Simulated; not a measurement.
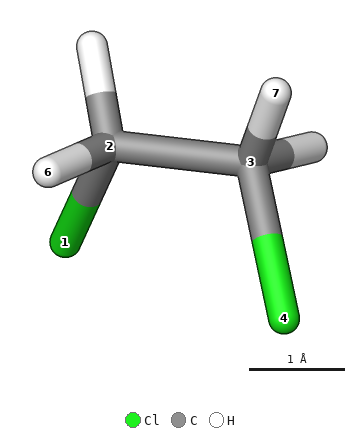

Figure 1. The input geometry (stick view, seen at a tilt; atoms are numbered from 1 in the order of the input). Bond lengths as drawn: C–C 1.54 Å, C–Cl 1.81 Å and C–H 1.09 Å.

# Run report: C2H4Cl2, frequency calculation

System: C2H4Cl2.
Method: HF/STO-3G, RHF.

The geometry was optimised with HF/STO-3G. Figures and captions count atoms from 1; the log counts them from 0 in places.

## Input file
```yaml
crystal:
  periodic: [false, false, false]
  atoms:
    - {symbol: Cl, position_ang: [-2.076022, 0.147332, -0.482769]}
    - {symbol: C, position_ang: [-0.471657, 0.579017, 0.233585]}
    - {symbol: C, position_ang: [0.645759, -0.377576, -0.229608]}
    - {symbol: Cl, position_ang: [0.437402, -2.043292, 0.445283]}
    - {symbol: H, position_ang: [-0.232771, 1.593699, -0.090152]}
    - {symbol: H, position_ang: [-0.575805, 0.561293, 1.318938]}
    - {symbol: H, position_ang: [1.608538, -0.001877, 0.121616]}
    - {symbol: H, position_ang: [0.664556, -0.458606, -1.316913]}
basis:
  gaussian:
    orbitals: STO-3G
hamiltonian:
  xc: hf
phonons:
  temperatures: {t_min: 298.15, t_max: 298.15, t_step: 1}
```

Run as:
```bash
dft run in.yaml --threads 1 --pin off --max-ram 3480MiB --events-out events.jsonl --progress --plain --runs-dir runs
```

## Log
```
Functional definition: HF
  name "HF"
  exchange = exact_x
  correlation = 0
442 factors; integrals over basis functions are off by at most 1.2e-5 eV
mean field evaluation 1: about -26835.4701 eV, gradient 2.6e1 eV
mean field evaluation 2: about -26835.6073 eV, gradient 2.6e1 eV
mean field evaluation 4: about -26838.5840 eV, gradient 1.4e0 eV
mean field evaluation 8: about -26838.5941 eV, gradient 2.4e-5 eV
mean field -26838.59405242 eV, -986.3001395739 hartree, gradient 4.0e-5 eV, S^2 0.000000; 0 other end points of the search recorded, 0 dependent functions left out
the calculation of the forces begins
reference -26838.59405242 eV, -986.3001395739 hartree; 25, 25 occupied and 7, 7 virtual orbitals, 442 factors
these checks for a lower state are left out or cut short: stability, starts, cluster_reference, orbital_swaps, neighbouring_geometries, increment
442 factors; integrals over basis functions are off by at most 1.2e-5 eV
mean field evaluation 16: about -26838.5940 eV, gradient 2.8e-6 eV
mean field -26838.59396841 eV, -986.3001364866 hartree, gradient 2.9e-6 eV, S^2 0.000000; 0 other end points of the search recorded, 0 dependent functions left out
[... from here on the field's lines of each further geometry are left out, up to the last ...]
the calculation of the forces begins
reference -26838.59391032 eV, -986.3001343519 hartree; 25, 25 occupied and 7, 7 virtual orbitals, 442 factors
these checks for a lower state are left out or cut short: stability, starts, cluster_reference, orbital_swaps, neighbouring_geometries, increment
442 factors; integrals over basis functions are off by at most 1.2e-5 eV
mean field -26838.59390764 eV, -986.3001342533 hartree, gradient 2.9e-6 eV, S^2 0.000000; 0 other end points of the search recorded, 0 dependent functions left out
the calculation of the forces begins
reference -26838.59390764 eV, -986.3001342533 hartree; 25, 25 occupied and 7, 7 virtual orbitals, 442 factors
Total energy: -26838.59405242 eV, -986.3001395739 hartree
Atom 0 at    -2.076022     0.147332    -0.482769 Å, force     0.000026     0.000161    -0.000115 eV/Å
Atom 1 at    -0.471657     0.579017     0.233585 Å, force    -0.001005     0.000666    -0.001053 eV/Å
Atom 2 at     0.645759    -0.377576    -0.229608 Å, force     0.000784    -0.000921     0.001048 eV/Å
Atom 3 at     0.437402    -2.043292     0.445283 Å, force     0.000153     0.000046     0.000119 eV/Å
Atom 4 at    -0.232771     1.593699    -0.090152 Å, force     0.000039     0.000420     0.000502 eV/Å
Atom 5 at    -0.575805     0.561293     1.318938 Å, force    -0.000028    -0.000403     0.000315 eV/Å
Atom 6 at     1.608538    -0.001877     0.121616 Å, force     0.000420     0.000110    -0.000492 eV/Å
Atom 7 at     0.664556    -0.458606    -1.316913 Å, force    -0.000388    -0.000079    -0.000325 eV/Å
Dipole moment:     0.475181     0.549805     0.010869 e Å
Vibrations: 104.83 270.96 448.89 829.89 866.60 1052.24 1117.55 1221.10 1344.89 1419.90 1557.02 1592.35 1747.50 1759.18 3609.53 3614.31 3736.08 3740.77 cm⁻¹, zero-point energy 1.861847 eV
```

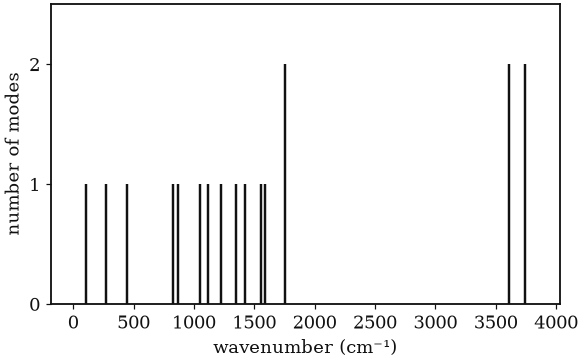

Figure 2. Harmonic vibrational wavenumbers from the force constants; neighbouring modes closer than 17 cm⁻¹ are counted in one stick. 18 modes from 105 to 3741 cm⁻¹, none imaginary.

## Key numbers

| quantity | value |
| --- | --- |
| outcome | converged |
| total energy | −986.300140 hartree |
| basis functions | 32 |
| largest force | 0.002 eV/Å |
| zero-point energy | 0.068422 hartree |
| dipole moment | 3.49 D |
| wavenumbers, lowest and highest | 105 and 3741 cm⁻¹ |
| hardware | 1 thread of Arm Neoverse V2, 112 GiB of memory available, shared host |
| wall time | 9.3 s |
| peak memory | 0.081 GiB |
